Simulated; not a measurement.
# Electron bands of 1T-SnS₂ monolayer in an electric field

1T-SnS₂ monolayer, a = 3.665 Å in the plane. A PBE calculation by the program (a plane-wave cutoff of 420 eV and 18 × 18 × 1 k-points). The field stands at right angles to the layer. Each panel has its zero at its own valence-band top.

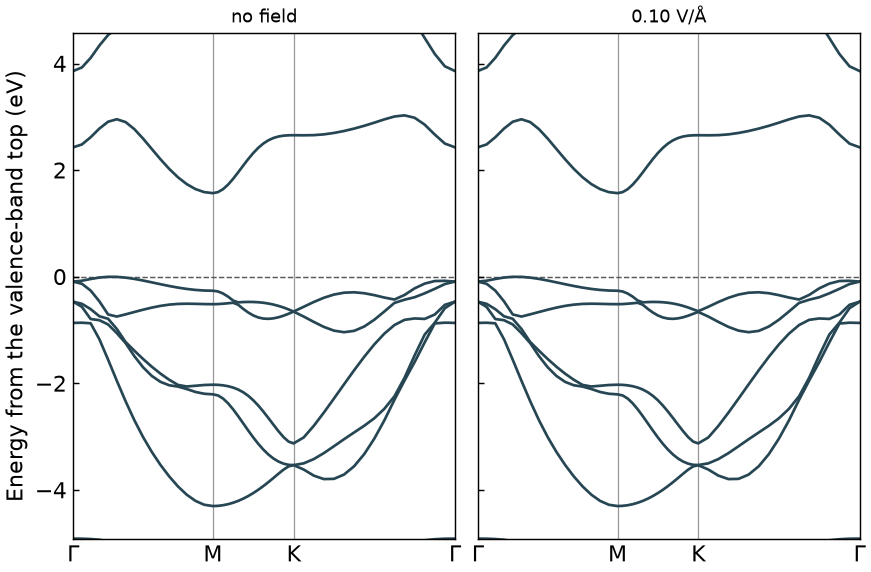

```
   field  gap on the path (eV)  smallest vertical gap (eV)                                     valence top  conduction bottom
no field                  1.57                        1.83  between Γ and M (about 25 % of the way from Γ)                  M
0.10 V/Å                  1.57                        1.83  between Γ and M (about 25 % of the way from Γ)                  M
```

The gap on this path changes by less than 0.01 eV. PBE as a rule gives too small a gap, so the measured one is probably larger. Spin–orbit coupling is left out.

What the underlying runs cost (PBE-D3(BJ), SnS2, 3 atoms, k-mesh 18×18×1, cutoff 420 eV), all on 2 threads of Arm Neoverse V2, shared host:

| run | wall time |
| --- | --- |
| SCF, bands and DOS | 13 s |
| SCF and bands | 14 s |
